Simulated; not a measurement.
# Mg2Au: what a guessed cell relaxes into

Aim: relax a trial structure of Mg2Au and see where it ends.

Computed with an electronic-structure code (DFT PBE, scalar-relativistic, plane waves, PAW, unless a step's input says otherwise).

### Step 1. The starting structure

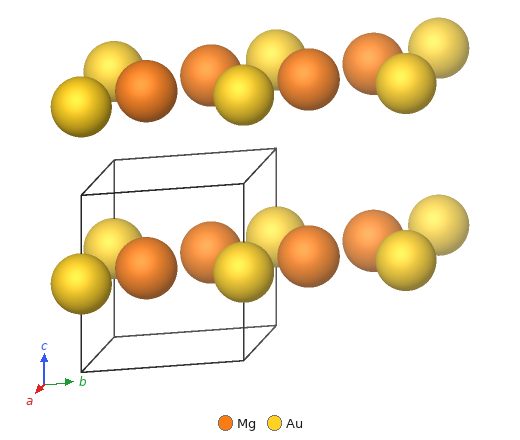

The starting structure, seen slightly off an axis (magnesium orange, gold amber). 1×2×2 cells are drawn. Atoms on the faces are drawn again on the opposite ones.

As a file:

```
Mg Au
1.0
     4.25666    0.00000    0.00000
    -2.12833    3.68638    0.00000
     0.00000    0.00000    4.48968
Mg Au
2 1
Direct
  0.33333 0.66667 0.50000
  0.66667 0.33333 0.50000
  0.00000 0.00000 0.50000
```

The cell is invented: random cell by space group and Wyckoff sites (P6/mmm, No. 191). Its size is a rough estimate.

### Step 2. Probe: one point on a coarse mesh

The input, input.yaml:

```yaml
crystal:
  lattice:
    - [4.25666385, 0.0, 0.0]
    - [-2.12833193, 3.68637903, 0.0]
    - [0.0, 0.0, 4.48968223]
  atoms:
    - { symbol: Mg, position: [0.33333333, 0.66666667, 0.5] }
    - { symbol: Mg, position: [0.66666667, 0.33333333, 0.5] }
    - { symbol: Au, position: [0.0, 0.0, 0.5] }
basis:
  ecutwfc: 420
kpoints:
  mp_grid: { grid: [6, 6, 4] }
hamiltonian:
  xc: pbe
scf:
  occupations: { method: gaussian, width: 0.1 }
  lower_state_search: "off"
output:
  forces: true
  stress: true
  eigenvalues: true
```

Run with:

```console
$ dft run input.yaml --threads 1 --pin off --max-ram 2560MiB --backend cpu --events-out ev --progress --plain --runs-dir out
```

The log of the run, cut to the lines that bear on the results:

```text
Warning: RAYON_NUM_THREADS=1 ignored (pool sized by the plan → 1); use --threads N
[...]
Pseudopotentials: kind: paw
Pseudopotential: Mg, paw, valence charge 10, recommended cutoff 420 eV (normal), Mg.paw
Pseudopotential: Au, paw, valence charge 19, recommended cutoff 420 eV (normal), Au.paw
Functional definition: PBE
[...]
Crystal: 3 atoms, lattice volume = 70.451 Å³
Basis set: ecut = 420 eV, 1413 PW (Γ), exchange–correlation on 60×60×64 points (8 copies of the dense FFT grid, shifted against one another)
Bands: 24, of which v1, the nominal top of the filled ones, is band 20 counted from 1 (19 counted from 0)
Symmetry: 24 space group operations
Space group: P6/mmm (ITA 191), of the structure as read, at distance tolerance 4.1e-5 Å
k-points: 21 of 144
[...]
SCF iter   1: F=—  HF=-16994.826245 eV  |F-HF|=—  |Δ(HF+E_count)|=         —  Δρ=3.46e-3  dr2=1.29e-2  ethr=1.77e-3  ⟨swp⟩=5.8  Hψ=2170  notcnv=0
[...]
SCF iter   6: F=-16994.824620 eV  HF=-16994.824620 eV  |F-HF|=1.89e-8  |Δ(HF+E_count)|=   2.84e-7  Δρ=1.12e-5  dr2=8.24e-8  ethr=2.56e-10  ⟨swp⟩=7.5  Hψ=2280  notcnv=0
[...]
SCF converged after 6 iterations
Free energy (F): -16994.824620 eV
[...]
E sigma→0 (E₀):  -16994.821215 eV
Entropy (-TS):   -0.006811 eV (-2.270 meV/atom)
Fermi energy:    8.115792 eV
[...]
--- Forces (eV/Å), atoms counted from 1 ---
  atom   1  Mg     0.00000000    -0.00000000     0.00000000
  atom   2  Mg    -0.00000000     0.00000000     0.00000000
  atom   3  Au    -0.00000000     0.00000000     0.00000000
[...]
--- Stress (GPa, compression-positive) ---
       38.904579      -0.000000       0.000000
       -0.000000      38.904579       0.000000
        0.000000       0.000000      -1.727042
  P = ⅓ Tr σ = 25.3607 GPa (253.607 kbar)
--- Band table (eV; the first three rows and the last of 21) ---
  k-point 0: bands = ["-98.5835", "-67.6614", "-67.6146", "-50.1619", "-50.1619", "-49.7506", "-34.4915", "-34.4915", "-34.4085", "-34.3673", "-34.3212", "-34.3212", "-0.2556", "1.8299", "1.8299", "3.0961", "3.0961", "3.2799", "8.6401", "10.8460", "10.8460", "11.4743", "13.3109", "13.3109"]
[...]
```

It took 1.4 s on 1 thread of AMD EPYC 7B13 (Zen 3), shared host; peak memory 0.36 GiB.

From the probe: pressure 25.4 GPa, largest force 0.00 eV/Å, gap on this mesh none (metal). A guess like this is first relaxed loosely on the coarse mesh.

### Step 3. Rough relaxation on the coarse mesh

Edit input.yaml of step 2 so:

```diff
@@ -22 +22,6 @@
   eigenvalues: true
+relax:
+  adjacent_minimum: "off"
+  f_tol: 0.04
+  max_steps: 70
+  cell: { stress_tol: 0.4 }
```

Run with:

```console
$ dft run input.yaml --threads 1 --pin off --max-ram 2560MiB --backend cpu --events-out ev --progress --plain --runs-dir out
```

The log of the run:

```text
Warning: RAYON_NUM_THREADS=1 ignored (pool sized by the plan → 1); use --threads N
Engine: dft, x86_64-unknown-linux-gnu
[... 4 set-up lines as earlier in the session ...]
  parameter kappa = 0.804
  parameter beta = 0.06672455060314922
  exchange = pbe_x(kappa = kappa, mu = beta*pi^2/3)
  correlation = pbe_c(beta = beta)
Crystal: 3 atoms, lattice volume = 70.451 Å³
Basis set: ecut = 420 eV, 1413 PW (Γ), exchange–correlation on 60×60×64 points (8 copies of the dense FFT grid, shifted against one another)
Bands: 24, of which v1, the nominal top of the filled ones, is band 20 counted from 1 (19 counted from 0)
[... 2 set-up lines as earlier in the session ...]
k-points: 21 of 144
Non-local potential: Mg, projectors of the file, l = 0: 3, l = 1: 2, l = 2: 1
Non-local potential: Au, projectors of the file, l = 0: 3, l = 1: 2, l = 2: 2, l = 3: 1
PAW form: soft (Blöchl's): semilocal exchange-correlation on the pseudo side does not see the compensation charge
PAW one-centre angular grid: Mg, 110 points (default); XC on 64 Gauss nodes
PAW one-centre angular grid: Au, 590 points (default); XC on 64 Gauss nodes
Initial density: superposition of atomic densities (neutral atoms: chi_scale 0, normalization atom), corrected by the library's trained network
Initial wavefunctions: pseudopotential atomic-orbital guess
Functional: x = pbe(κ = 0.804, μ = 0.2195149727645171), c = pbe(β = 0.06672455060314922)
SCF iter   1: F=—  HF=-16994.826243 eV  |F-HF|=—  |Δ(HF+E_count)|=         —  Δρ=3.46e-3  dr2=1.29e-2  ethr=1.77e-3  ⟨swp⟩=5.8  Hψ=2169  notcnv=0
preconditioner: auto → LDOS  [insulator: Δε(μ)=0.115 eV  Ē_g=8.656 eV  σ=0.100 eV  W_gap=0.58  n_scr=20 (ndim 8)  ℏωp=17.1 eV  f_vac=0.204  D(μ)=1.36/eV (n_scr^D=8)  ε∞_Penn≈4.9  β→1.0]
SCF iter   2: F=—  HF=-16994.829828 eV  |F-HF|=—  |Δ(HF+E_count)|=   3.59e-3  Δρ=4.99e-3  dr2=2.09e-2  ethr=3.30e-5  ⟨swp⟩=2.0  Hψ=1151  notcnv=0  defer=8
SCF iter   3: F=—  HF=-16994.824612 eV  |F-HF|=—  |Δ(HF+E_count)|=   5.22e-3  Δρ=5.01e-4  dr2=1.58e-4  ethr=3.30e-5  ⟨swp⟩=2.0  Hψ=838  notcnv=0  defer=8
SCF iter   4: F=—  HF=-16994.824624 eV  |F-HF|=—  |Δ(HF+E_count)|=   1.14e-5  Δρ=8.10e-5  dr2=6.28e-6  ethr=4.06e-7  ⟨swp⟩=2.0  Hψ=839  notcnv=0  defer=8
SCF iter   5: F=—  HF=-16994.824620 eV  |F-HF|=—  |Δ(HF+E_count)|=   3.53e-6  Δρ=2.78e-5  dr2=7.06e-7  ethr=1.61e-8  ⟨swp⟩=2.5  Hψ=784  notcnv=0  defer=8
SCF iter   6: F=-16994.824620 eV  HF=-16994.824620 eV  |F-HF|=1.89e-8  |Δ(HF+E_count)|=   2.84e-7  Δρ=1.12e-5  dr2=8.24e-8  ethr=2.56e-10  ⟨swp⟩=7.5  Hψ=2280  notcnv=0
SCF 1 converged in 6 iterations: F = -16994.824620 eV  dr2 = 8.24e-8
relax step   1: F+E_penalty+E_count = -16994.82462042 eV  Δ(F+E_penalty+E_count) = +0.000e0 eV  max|allowed force component| = 1.850e-16 eV/Å  Δτ_max = 0.0000 Å  P = +25.361 GPa  Ω = 70.451 Å³  (6 SCF iters, dr2 threshold 1.00e-7 eV, accepted)
Crystal: 3 atoms, lattice volume = 77.112 Å³
Basis set: ecut = 420 eV, 1509 PW (Γ), exchange–correlation on 60×60×64 points (8 copies of the dense FFT grid, shifted against one another)
Initial density: handed on by an earlier stage of this run
Initial wavefunctions: those handed on with the density
iter 1 solved again at ethr=3.67e-4 eV; its pass at ethr=3.10e-3 eV (dr2=1.43e-1 eV) is discarded
SCF iter   1: F=—  HF=-16996.129789 eV  |F-HF|=—  |Δ(HF+E_count)|=         —  Δρ=1.03e-2  dr2=1.46e-1  ethr=3.67e-4  ⟨swp⟩=1.0  Hψ=2768  notcnv=0
preconditioner: auto → LDOS  [metal: Δε(μ)=0.097 eV  Ē_g=8.131 eV  σ=0.100 eV  W_gap=0.46  n_scr=20 (ndim 8)  ℏωp=16.4 eV  f_vac=0.195  D(μ)=1.72/eV (n_scr^D=8)  β→1.0]
SCF iter   2: F=—  HF=-16996.118672 eV  |F-HF|=—  |Δ(HF+E_count)|=   1.11e-2  Δρ=1.29e-2  dr2=1.48e-1  ethr=3.67e-4  ⟨swp⟩=2.4  Hψ=958  notcnv=0
SCF iter   3: F=—  HF=-16996.083662 eV  |F-HF|=—  |Δ(HF+E_count)|=   3.50e-2  Δρ=9.67e-4  dr2=1.37e-3  ethr=3.67e-4  ⟨swp⟩=2.0  Hψ=905  notcnv=0  defer=7
SCF iter   4: F=—  HF=-16996.083603 eV  |F-HF|=—  |Δ(HF+E_count)|=   5.92e-5  Δρ=3.80e-4  dr2=2.03e-4  ethr=3.51e-6  ⟨swp⟩=2.0  Hψ=648  notcnv=0  defer=7
SCF iter   5: F=—  HF=-16996.083590 eV  |F-HF|=—  |Δ(HF+E_count)|=   1.35e-5  Δρ=1.08e-4  dr2=1.27e-5  ethr=5.20e-7  ⟨swp⟩=2.0  Hψ=623  notcnv=0  defer=7
SCF iter   6: F=—  HF=-16996.083598 eV  |F-HF|=—  |Δ(HF+E_count)|=   8.27e-6  Δρ=2.84e-5  dr2=5.67e-7  ethr=3.26e-8  ⟨swp⟩=2.2  Hψ=680  notcnv=0  defer=7
SCF iter   7: F=-16996.083599 eV  HF=-16996.083599 eV  |F-HF|=5.26e-8  |Δ(HF+E_count)|=   7.89e-7  Δρ=1.19e-5  dr2=6.14e-8  ethr=7.69e-10  ⟨swp⟩=7.3  Hψ=2134  notcnv=0
SCF 2 converged in 7 iterations: F = -16996.083599 eV  dr2 = 6.14e-8
relax step   2: F+E_penalty+E_count = -16996.08359889 eV  Δ(F+E_penalty+E_count) = -1.259e0 eV  max|allowed force component| = 1.079e-16 eV/Å  Δτ_max = 0.0000 Å  P = +12.699 GPa  Ω = 77.112 Å³  energy of the carried Pulay correction = -8.852e-4 eV  (7 SCF iters, dr2 threshold 3.00e-7 eV, accepted)
Crystal: 3 atoms, lattice volume = 81.954 Å³
Basis set: ecut = 420 eV, 1617 PW (Γ), exchange–correlation on 60×60×64 points (8 copies of the dense FFT grid, shifted against one another)
iter 1 solved again at ethr=2.52e-4 eV; its pass at ethr=3.10e-3 eV (dr2=9.82e-2 eV) is discarded
SCF iter   1: F=—  HF=-16996.755821 eV  |F-HF|=—  |Δ(HF+E_count)|=         —  Δρ=8.49e-3  dr2=1.01e-1  ethr=2.52e-4  ⟨swp⟩=1.0  Hψ=2673  notcnv=0
preconditioner: auto → LDOS  [insulator: Δε(μ)=0.099 eV  Ē_g=7.525 eV  σ=0.100 eV  W_gap=0.51  n_scr=20 (ndim 8)  ℏωp=15.9 eV  f_vac=0.165  D(μ)=1.18/eV (n_scr^D=8)  ε∞_Penn≈5.5  β→1.0]
SCF iter   2: F=—  HF=-16996.747966 eV  |F-HF|=—  |Δ(HF+E_count)|=   7.86e-3  Δρ=9.98e-3  dr2=9.57e-2  ethr=2.52e-4  ⟨swp⟩=2.0  Hψ=944  notcnv=0
SCF iter   3: F=—  HF=-16996.725520 eV  |F-HF|=—  |Δ(HF+E_count)|=   2.24e-2  Δρ=9.73e-4  dr2=1.16e-3  ethr=2.45e-4  ⟨swp⟩=2.0  Hψ=898  notcnv=0  defer=6
SCF iter   4: F=—  HF=-16996.725364 eV  |F-HF|=—  |Δ(HF+E_count)|=   1.56e-4  Δρ=2.24e-4  dr2=4.49e-5  ethr=2.96e-6  ⟨swp⟩=2.0  Hψ=651  notcnv=0  defer=6
SCF iter   5: F=—  HF=-16996.725303 eV  |F-HF|=—  |Δ(HF+E_count)|=   6.17e-5  Δρ=4.29e-5  dr2=1.08e-6  ethr=1.15e-7  ⟨swp⟩=2.1  Hψ=743  notcnv=0  defer=6
SCF iter   6: F=-16996.725303 eV  HF=-16996.725303 eV  |F-HF|=3.16e-8  |Δ(HF+E_count)|=   4.07e-7  Δρ=9.57e-6  dr2=5.53e-8  ethr=7.69e-10  ⟨swp⟩=7.4  Hψ=2266  notcnv=0
SCF 3 converged in 6 iterations: F = -16996.725303 eV  dr2 = 5.53e-8
relax step   3: F+E_penalty+E_count = -16996.72530311 eV  Δ(F+E_penalty+E_count) = -6.417e-1 eV  max|allowed force component| = 8.635e-17 eV/Å  Δτ_max = 0.0000 Å  P = +4.564 GPa  Ω = 81.954 Å³  energy of the carried Pulay correction = -1.520e-3 eV  (6 SCF iters, dr2 threshold 3.00e-7 eV, accepted)
[... from here on, the SCF cycles and remarks between the steps are left out ...]
relax step   4: F+E_penalty+E_count = -16996.92836952 eV  Δ(F+E_penalty+E_count) = -2.031e-1 eV  max|allowed force component| = 1.172e-16 eV/Å  Δτ_max = 0.0000 Å  P = +1.137 GPa  Ω = 82.214 Å³  energy of the carried Pulay correction = -1.620e-3 eV  (6 SCF iters, dr2 threshold 3.00e-7 eV, accepted)
relax step   5: F+E_penalty+E_count = -16997.03464934 eV  Δ(F+E_penalty+E_count) = -1.063e-1 eV  max|allowed force component| = 5.551e-17 eV/Å  Δτ_max = 0.0000 Å  P = -0.681 GPa  Ω = 80.125 Å³  energy of the carried Pulay correction = -1.439e-3 eV  (7 SCF iters, dr2 threshold 3.00e-7 eV, accepted)
relax step   6: F+E_penalty+E_count = -16997.13008406 eV  Δ(F+E_penalty+E_count) = -9.543e-2 eV  max|allowed force component| = 6.476e-17 eV/Å  Δτ_max = 0.0000 Å  P = -1.789 GPa  Ω = 76.451 Å³  energy of the carried Pulay correction = -1.048e-3 eV  (7 SCF iters, dr2 threshold 3.00e-7 eV, accepted)
relax step   7: F+E_penalty+E_count = -16997.23768721 eV  Δ(F+E_penalty+E_count) = -1.076e-1 eV  max|allowed force component| = 5.551e-17 eV/Å  Δτ_max = 0.0000 Å  P = -1.926 GPa  Ω = 72.214 Å³  energy of the carried Pulay correction = -5.577e-4 eV  (6 SCF iters, dr2 threshold 3.00e-7 eV, accepted)
relax step   8: F+E_penalty+E_count = -16997.27868531 eV  Δ(F+E_penalty+E_count) = -4.100e-2 eV  max|allowed force component| = 7.401e-17 eV/Å  Δτ_max = 0.0000 Å  P = -0.655 GPa  Ω = 67.097 Å³  energy of the carried Pulay correction = +9.397e-5 eV  (6 SCF iters, dr2 threshold 3.00e-7 eV, accepted)
relax step   9: F+E_penalty+E_count = -16997.28126303 eV  Δ(F+E_penalty+E_count) = -2.578e-3 eV  max|allowed force component| = 4.626e-17 eV/Å  Δτ_max = 0.0000 Å  P = +0.295 GPa  Ω = 66.395 Å³  energy of the carried Pulay correction = +2.021e-4 eV  (5 SCF iters, dr2 threshold 3.00e-7 eV, accepted)
relax step  10: F+E_penalty+E_count = -16997.28156057 eV  Δ(F+E_penalty+E_count) = -2.975e-4 eV  max|allowed force component| = 7.093e-17 eV/Å  Δτ_max = 0.0000 Å  P = -0.018 GPa  Ω = 66.743 Å³  energy of the carried Pulay correction = +1.518e-4 eV  (4 SCF iters, dr2 threshold 3.00e-7 eV, accepted)
relax step  11: F+E_penalty+E_count = -16997.29161023 eV  Δ(F+E_penalty+E_count) = -1.005e-2 eV  max|allowed force component| = 7.401e-17 eV/Å  Δτ_max = 0.0000 Å  P = +0.289 GPa  Ω = 66.743 Å³  stress off target by 4.49e-1 GPa  SCF on the basis re-selected at this cell (its energy is not comparable with the rows above)  (5 SCF iters)
relax step  12: F+E_penalty+E_count = -16997.29202384 eV  Δ(F+E_penalty+E_count) = -4.136e-4 eV  max|allowed force component| = 5.551e-17 eV/Å  Δτ_max = 0.0000 Å  P = +0.017 GPa  Ω = 67.010 Å³  energy of the carried Pulay correction = -3.273e-5 eV  (5 SCF iters, dr2 threshold 3.00e-7 eV, accepted)
iter 1 solved again at ethr=2.31e-8 eV; its pass at ethr=3.10e-3 eV (dr2=9.00e-6 eV) is discarded
SCF iter   1: F=—  HF=-16997.292021 eV  |F-HF|=—  |Δ(HF+E_count)|=         —  Δρ=1.31e-4  dr2=2.76e-7  ethr=2.31e-8  ⟨swp⟩=4.0  Hψ=3426  notcnv=0
preconditioner: auto → Resta (q_TF=auto, 2.493 Å⁻¹)  ε∞=6.6  [insulator: Δε(μ)=0.131 eV  Ē_g=7.431 eV  σ=0.100 eV  W_gap=0.59  n_scr=20 (ndim 8)  ℏωp=17.6 eV  f_vac=0.000  D(μ)=0.82/eV (n_scr^D=6)  ε∞_Penn≈6.6]
SCF iter   2: F=—  HF=-16997.292039 eV  |F-HF|=—  |Δ(HF+E_count)|=   1.77e-5  Δρ=6.64e-5  dr2=6.65e-8  ethr=7.07e-10  ⟨swp⟩=2.0  Hψ=634  notcnv=0
SCF iter   3: F=—  HF=-16997.292060 eV  |F-HF|=—  |Δ(HF+E_count)|=   2.10e-5  Δρ=5.08e-6  dr2=3.74e-9  ethr=1.71e-10  ⟨swp⟩=1.2  Hψ=510  notcnv=0
SCF iter   4: F=-16997.292060 eV  HF=-16997.292060 eV  |F-HF|=5.38e-10  |Δ(HF+E_count)|=   9.88e-8  Δρ=5.46e-7  dr2=2.40e-10  ethr=4.92e-12  ⟨swp⟩=5.0  Hψ=1721  notcnv=0
SCF 13 converged in 4 iterations: F = -16997.292060 eV  dr2 = 2.40e-10
relax step  13: F+E_penalty+E_count = -16997.29206019 eV  Δ(F+E_penalty+E_count) = -3.635e-5 eV  max|allowed force component| = 8.172e-17 eV/Å  Δτ_max = 0.0000 Å  P = +0.017 GPa  Ω = 67.010 Å³  stress off target by 3.46e-2 GPa  SCF on the basis re-selected at this cell (its energy is not comparable with the rows above)  (4 SCF iters)
basis re-selected at this cell: Δ(F+E_penalty+E_count) = -3.635e-5 eV, ΔP = -0.000 GPa vs the last step (what re-selecting the basis moved, of the pressure what is left beyond the Pulay correction that the steps carried, after the strain that the cell walked since its last selection, with what the two solves' SCF thresholds leave and, on support functions, any second-order correction that the steps lacked; it is no measure of the basis error at this ecutwfc). This SCF's stress stands 3.46e-2 GPa from its target on what of the cell is left free (relax.cell.stress_tol is 4.00e-1 GPa) and its largest allowed force component is 8.17e-17 eV/Å (relax.f_tol is 4.00e-2 eV/Å): within both
SCF converged after 4 iterations
Free energy (F): -16997.292060 eV
Harris-Foulkes:  -16997.292060 eV  (|F-HF|=5.38e-10)
Internal energy: -16997.287953 eV  (E = F + TS)
E sigma→0 (E₀):  -16997.290007 eV
Entropy (-TS):   -0.004107 eV (-1.369 meV/atom)
Fermi energy:    8.619980 eV
--- Per-component energies (eV) ---
  E_band       = -1086.878047
  E_kinetic    = 754.187220
  E_local      = -5840.166117  (includes V_loc(G=0)·N_el)
  E_nonlocal   = 263.707146
  E_hartree    = 2250.735130
  E_xc         = -285.310006
  E_vxc        = -349.079128  (∫ρ·V_xc dr)
  E_paw        = -10290.731083  (= ΣΔE_a)
  E_vpaw       = -416.999526  (= ΣTr[D̂ρ^β])
  E_aug_tail   = 0.001410  (compensation charges beyond the density's cutoff)
  E_ewald      = -3849.711653
  E_smearing   = -0.004107  (= −TS)
  E_closure    = -0.000000  (closes the sum)
  Σ components = -16997.292060   (vs F -16997.292060, Δ=0.00e0)
--- Forces (eV/Å), atoms counted from 1 ---
  atom   1  Mg    -0.00000000     0.00000000     0.00000000
  atom   2  Mg     0.00000000    -0.00000000     0.00000000
  atom   3  Au     0.00000000     0.00000000     0.00000000
  max |Σ_I F_I| component: 9.25e-18 eV/Å
--- Stress (GPa, compression-positive) ---
        0.034597       0.000000       0.000000
        0.000000       0.034597       0.000000
        0.000000       0.000000      -0.019498
  P = ⅓ Tr σ = 0.0166 GPa (0.166 kbar)
--- Band table (eV; the first three rows and the last of 21) ---
  k-point 0: bands = ["-96.8163", "-67.2986", "-67.2903", "-48.3343", "-48.3343", "-48.0229", "-34.0796", "-34.0708", "-34.0569", "-34.0569", "-34.0133", "-34.0133", "1.3213", "3.9419", "3.9419", "4.1772", "5.2990", "5.2990", "10.0274", "10.0274", "10.9711", "11.1937", "11.4057", "11.4057"]
  k-point 1: bands = ["-96.8160", "-67.2982", "-67.2899", "-48.3333", "-48.3333", "-48.0351", "-34.0864", "-34.0770", "-34.0563", "-34.0563", "-34.0129", "-34.0129", "2.0802", "4.0700", "4.0700", "4.8587", "4.8587", "4.8901", "10.0078", "11.0407", "11.0407", "11.9739", "11.9739", "12.0327"]
  k-point 2: bands = ["-96.8158", "-67.2978", "-67.2896", "-48.3325", "-48.3325", "-48.0473", "-34.0931", "-34.0833", "-34.0556", "-34.0556", "-34.0124", "-34.0124", "3.1457", "4.2029", "4.2029", "4.5001", "4.5001", "6.3615", "7.1059", "12.3054", "12.3054", "13.6473", "13.6577", "13.6577"]
  k-point 20: bands = ["-96.8158", "-67.2937", "-67.2937", "-48.3324", "-48.3324", "-48.0472", "-34.0882", "-34.0882", "-34.0606", "-34.0340", "-34.0340", "-34.0077", "4.2541", "4.2541", "4.2631", "4.2631", "4.4775", "7.9548", "7.9708", "7.9708", "9.4369", "9.8437", "9.8437", "14.8504"]
--- Relaxed structure (11 steps of the walk, 11 accepted, 2 SCFs on fresh bases) ---
  F+E_penalty+E_count = -16997.29206019 eV   max|allowed force component| = 8.172e-17 eV/Å   (the final SCF, on the basis selected at the relaxed cell)
  cell:  # Å, volume = 67.0095 Å³
    - [4.87946049896441, 3.309114581403882e-9, 0.0]
    - [-2.439730252347983, 4.2257367472113145, 0.0]
    - [0.0, 0.0, 3.249841819549043]
  atoms:
    - { symbol: Mg, position: [0.33333333333333337, 0.6666666666666667, 0.49999999999999994] }
    - { symbol: Mg, position: [0.6666666666666667, 0.33333333333333337, 0.49999999999999994] }
    - { symbol: Au, position: [1.1233249570430139e-34, 7.981797164010269e-35, 0.49999999999999994] }
```

Wall time 19 s (1 thread of AMD EPYC 7B13 (Zen 3), shared host); peak memory 0.38 GiB.

The steps of the relaxation:

```csv
step,energy from step 1 (eV/cell),largest force component (eV/Å),pressure (GPa),volume (Å³)
1,0.0000,0.0000,25.36,70.45
2,-1.2590,0.0000,12.70,77.11
3,-1.9007,0.0000,4.56,81.95
4,-2.1038,0.0000,1.14,82.21
5,-2.2100,0.0000,-0.68,80.13
6,-2.3055,0.0000,-1.79,76.45
7,-2.4131,0.0000,-1.93,72.21
8,-2.4541,0.0000,-0.66,67.10
9,-2.4566,0.0000,0.29,66.40
10,-2.4569,0.0000,-0.02,66.74
11,-2.4670,0.0000,0.29,66.74
12,-2.4674,0.0000,0.02,67.01
13,-2.4674,0.0000,0.02,67.01
```

Step 1 is the start. Steps 11, 13 each repeat the geometry before them on a plane-wave basis chosen anew, so the energy can jump there without any move.

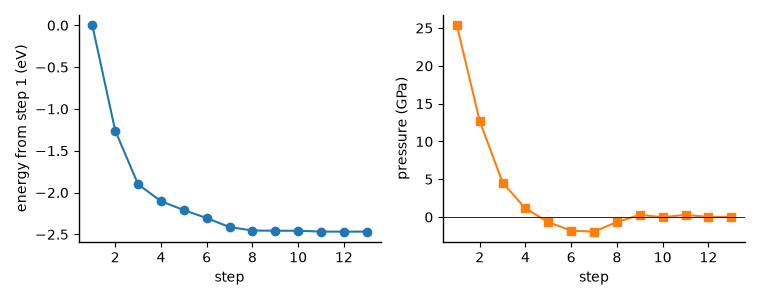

Energy and pressure along the relaxation.

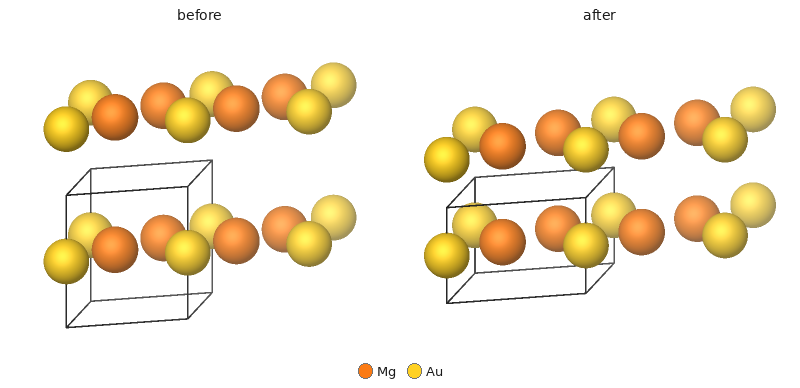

The structure before (left) and after (right) the relaxation, drawn at the same scale.

|  | before | after | change |
| --- | --- | --- | --- |
| a (Å) | 4.257 | 4.879 | +14.6 % |
| b (Å) | 4.257 | 4.879 | +14.6 % |
| c (Å) | 4.490 | 3.250 | -27.6 % |
| volume (Å³/atom) | 23.48 | 22.34 | -4.9 % |
| shortest distance (Å) | 2.458 | 2.817 | +14.6 % |
| space group (0.01 Å) | P6/mmm | P6/mmm | same |

Forces and stress were held to the start's 24 operations: a distortion of lower symmetry was not tested.

(Part 1 of 2 ends here.)
